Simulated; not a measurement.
**CH₇GaO: density, localisation and related maps**

Input

```
crystal:
  periodic: [false, false, false]
  atoms:
    - { symbol: Ga, position_ang: [0.003827, -0.255501, -0.071749] }
    - { symbol: H, position_ang: [-0.032557, -0.338136, 1.500932] }
    - { symbol: C, position_ang: [1.733545, -0.115459, -0.988052] }
    - { symbol: H, position_ang: [2.016857, -1.109341, -1.377164] }
    - { symbol: H, position_ang: [1.666912, 0.559229, -1.855985] }
    - { symbol: H, position_ang: [2.543965, 0.227543, -0.327657] }
    - { symbol: H, position_ang: [-1.34572, -0.39054, -0.850739] }
    - { symbol: O, position_ang: [-0.12924, 2.346408, 1.364926] }
    - { symbol: H, position_ang: [0.808605, 2.577622, 1.430803] }
    - { symbol: H, position_ang: [-0.171094, 1.488675, 1.855185] }
basis:
  gaussian: { orbitals: def2-SVP }
hamiltonian:
  xc: r2scan
  dispersion: d4
relax:
  f_tol: 0.03
  max_steps: 50
output:
  orbitals: {}
```

Command:

```sh
dft run input.yaml --threads 4 --pin off --max-ram 5120MiB --backend cpu --events-out ev --progress --plain --runs-dir out
```

The fields are those of the run's last geometry, not of the input's.

The calculation used RKS r2SCAN-D4/def2-SVP.

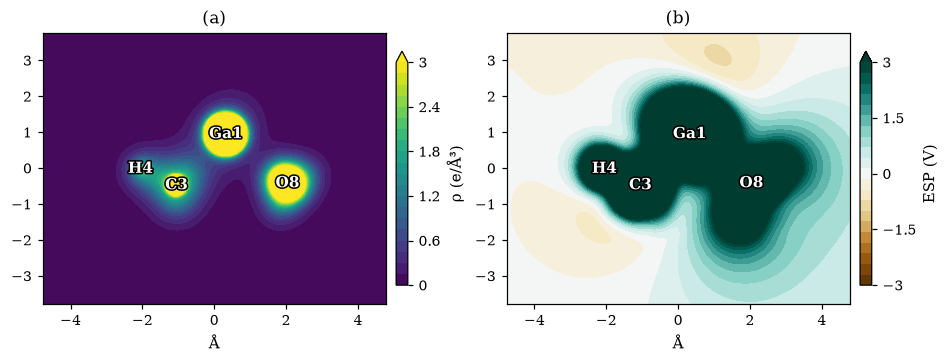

Figure 1. (a) total electron density; (b) electrostatic potential on the plane of atoms C3, Ga1 and O8.

### Read the bonding off the picture.

The section cuts through Ga, C, H and O sites.
C–Ga (1.98 Å): ρ is about 0.77 e/Å³ halfway.
Ga–O (2.19 Å): the density is about 0.33 e/Å³ at the midpoint.
C–H (1.10 Å): ρ at the midpoint is about 1.8 e/Å³.
In this plane, outside the dense part of the molecule, the potential is most negative (−0.8 V) near H7, which lies off the plane.

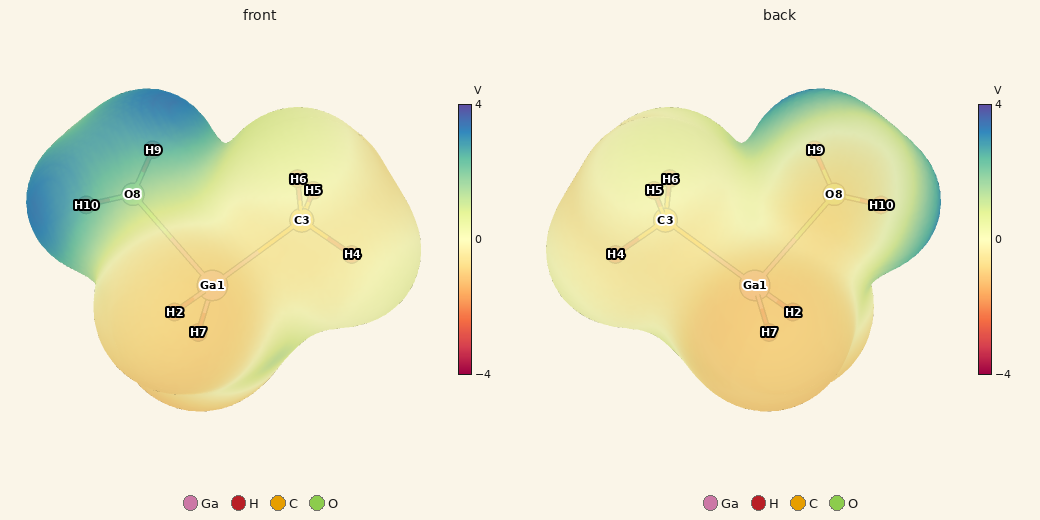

Figure 2. The electrostatic potential painted on the density surface at 0.002 e/bohr³, seen from the front and from behind; the colour scale runs from red (negative) to blue (positive).

### Describe the electrostatic potential map.

The most negative region (about −1.0 V) lies over H7, the most positive (about +3.3 V) over H9 and H10.

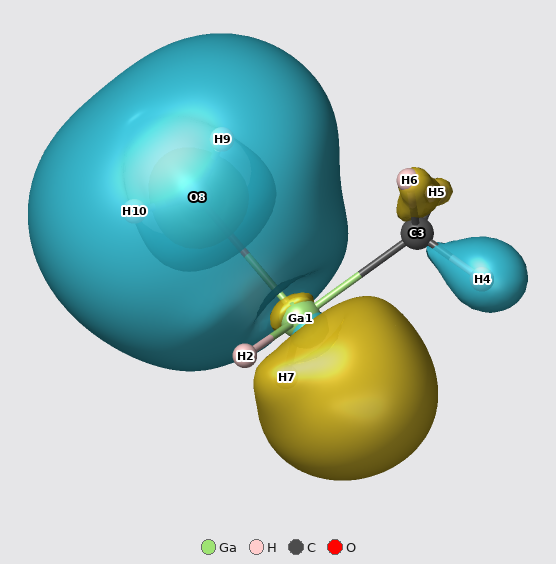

Figure 3. The LUMO at ±0.08 Å⁻³ᐟ² (yellow and cyan are the two phases), seen across its widest extent.

### What is the character of this orbital?

Its weight (Hirshfeld) is mainly on Ga1 (about 35 %), O8 (about 20 %), H10 (about 15 %) and H9 (about 15 %). Its energy is −0.31 eV.

Cost: a run of the r2SCAN-D4/def2-SVP relaxation behind this (10 atoms in its input) took 15 s of wall time on 4 threads of Arm Neoverse V2, with a peak memory of 0.16 GiB. The host was shared with other jobs. The program was a development build.
